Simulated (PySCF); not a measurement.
**BF₃H₂O₄Si₂ (SMILES OB(O)O[Si]O[Si](F)(F)F): density, localisation and related maps**

```xyz
12

Si    0.5837   -1.2163   -1.9747
O     1.5919   -0.3046   -0.9980
B     1.3992    0.6343   -0.0083
O     2.3477    0.8773    0.9300
O     0.2234    1.3223    0.0032
O    -0.8654   -1.1658   -1.1185
Si   -1.8447   -0.6952    0.0796
F    -2.5680    0.6975   -0.1946
F    -3.0035   -1.7835    0.2382
F    -1.1024   -0.6428    1.4971
H     3.1218    0.3177    0.8133
H     0.1545    1.9274    0.7491
```

Geometry: PBE0-D3(BJ)/def2-SVP.

Computed with PySCF 2.14.0, PBE0/pcSseg-1, SCF density, gas phase, non-relativistic.

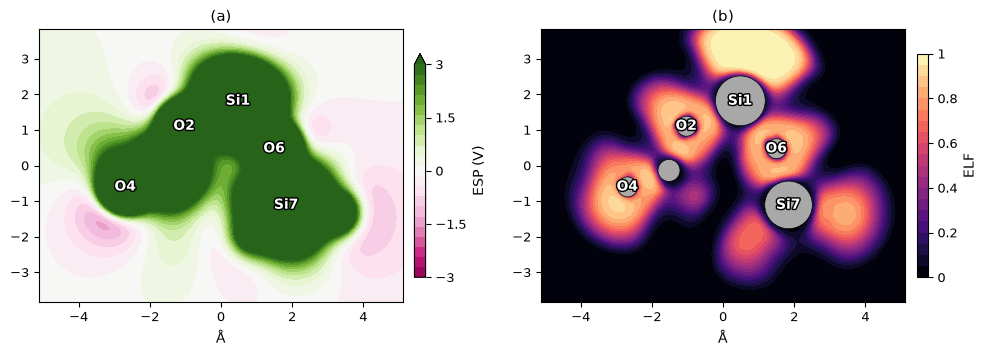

Figure 1. (a) molecular electrostatic potential; (b) ELF on the plane of atoms O2, Si1 and O6. Grey discs cover the atomic cores in the ELF map.

Describe what can be read from this map.

Answer. The plane passes through Si and O nuclei. Si–O (1.62 Å): the ELF peaks at about 0.85 between the atoms; a polar covalent bond. Si–O (1.67 Å): the ELF peaks at about 0.85 between the atoms: a shared but strongly polarised pair. The ELF also peaks beside F9, O4, O6, O2 and Si1, away from the bonds: lone-pair regions. In this plane, outside the dense part of the molecule, the potential is most negative (−1.3 V) near O4.

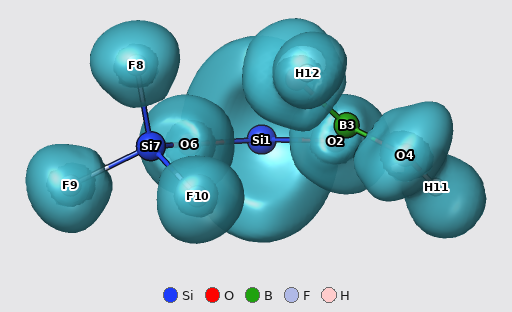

Figure 2. Isosurface of the ELF at 0.75 (cyan), seen from one side. Only the valence region is drawn (cores and ρ < 0.01 e/Å³ removed).

Identify the bonds, lone pairs and shells in this picture.

Answer. The surface consists of one region on O in which the atom's valence shell and bonds are merged, one lobe on Si, pointing away from the bonds (lone pairs), three regions wrapped around F (its lone pairs, merged into a ring or cap), one region wrapped around O (its lone pairs, merged into a ring or cap) and two joined regions spread over several atoms (H, O), in which their bonds and any lone pairs are merged. Profiles from the grid: B–O (1.36 Å): the ELF peaks at about 0.90 between the atoms, as expected for a short, strongly polar bond. Si–F (1.59 Å): the ELF peaks at about 0.80 in the valence shell of F, 0.6 Å from its nucleus, and is about 0.55 at the midpoint.

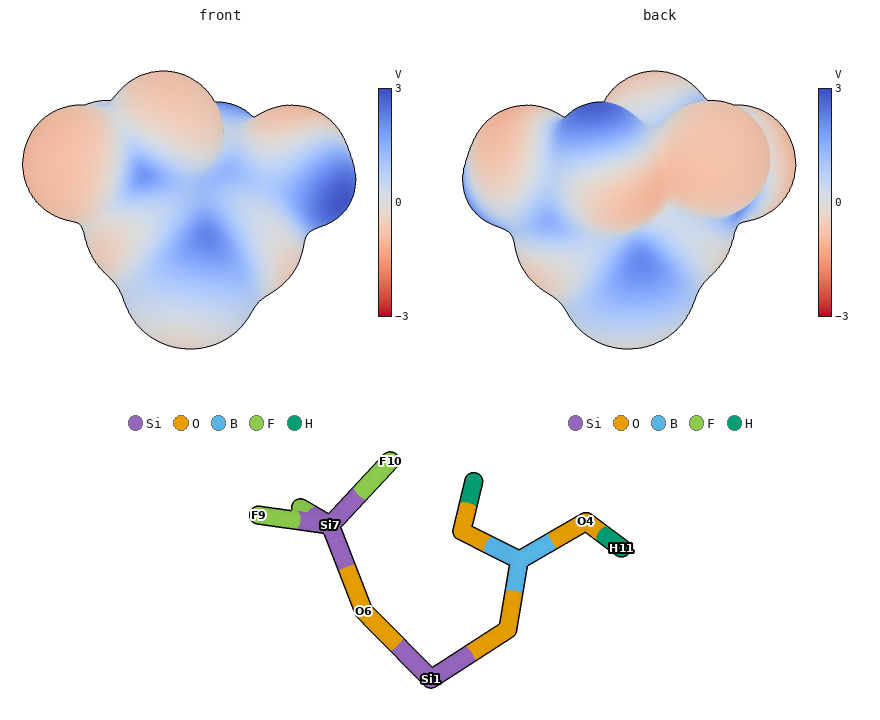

Figure 3. The molecular electrostatic potential painted on the density surface at 0.002 e/bohr³, seen from the front and from behind; the colour scale runs from red (negative) to blue (positive). The bare structure is drawn below in the same view.

Which sites attract a positive test charge, and which a negative one?

Answer. A positive charge is drawn to the negative regions and a negative charge to the positive ones. The most negative region (about −0.9 V) lies over O4, O5 and F8, the most positive (about +2.7 V) over H11 and H12.

Timing: the PBE0/pcSseg-1 NMR shielding run behind this (12 atoms in its input) took 35 s of wall time on one thread of Intel Xeon Platinum 8488C, with a peak memory of 1 GiB. The host was shared with other jobs, which can slow a run.
